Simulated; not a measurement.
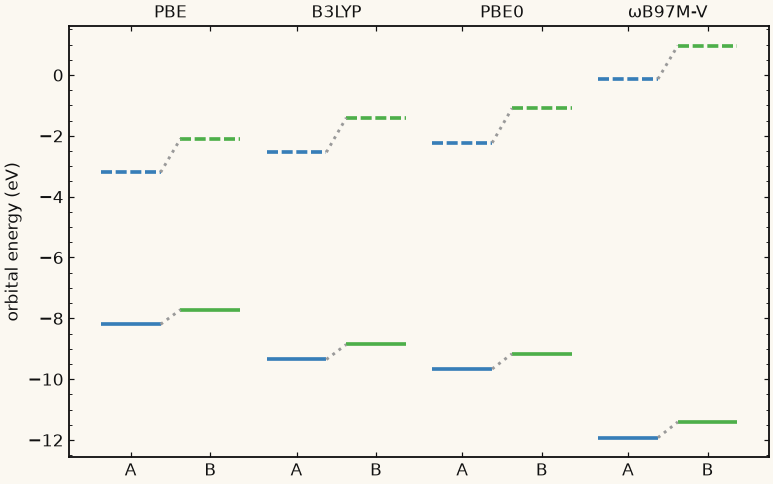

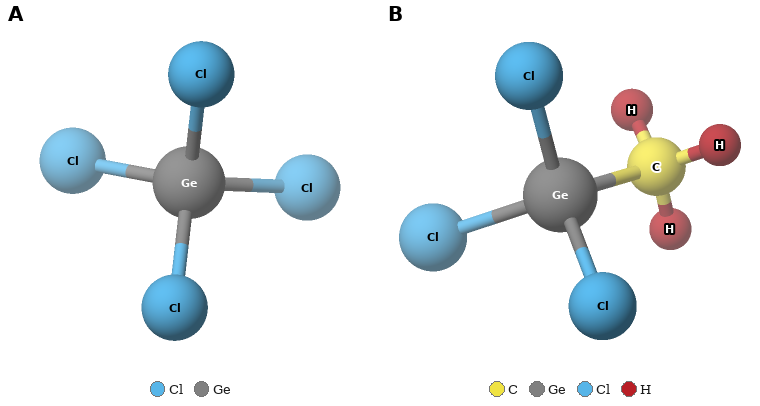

One change: A, GeCl₄ (SMILES [Cl][Ge]([Cl])([Cl])[Cl]), becomes B, CH₃Cl₃Ge (SMILES [CH3][Ge]([Cl])([Cl])[Cl]). Cl on Ge is replaced by CH₃. HOMO (solid) and LUMO (dashed) computed in def2-TZVPP at PBE0-D4/def2-TZVP geometries, both minima by their frequencies, gas phase. Empty levels above zero depend strongly on the basis.

> What does the change do to HOMO and LUMO?

PBE: the HOMO rises by 0.48 eV, the LUMO rises by 1.11 eV, and the separation goes from 5.00 to 5.62 eV. B3LYP: the HOMO rises by 0.49 eV, the LUMO rises by 1.13 eV, and the separation goes from 6.81 to 7.45 eV. PBE0: the HOMO rises by 0.50 eV, the LUMO rises by 1.14 eV, and the separation goes from 7.43 to 8.07 eV. ωB97M-V: the HOMO rises by 0.52 eV, the LUMO rises by 1.10 eV, and the separation goes from 11.79 to 12.38 eV.

> Do the functionals agree on the effect?

They agree on the direction for both levels; the HOMO shift lies between 0.48 and 0.52 eV and the LUMO shift between 1.10 and 1.14 eV, while the separations themselves differ by up to 6.8 eV between functionals.
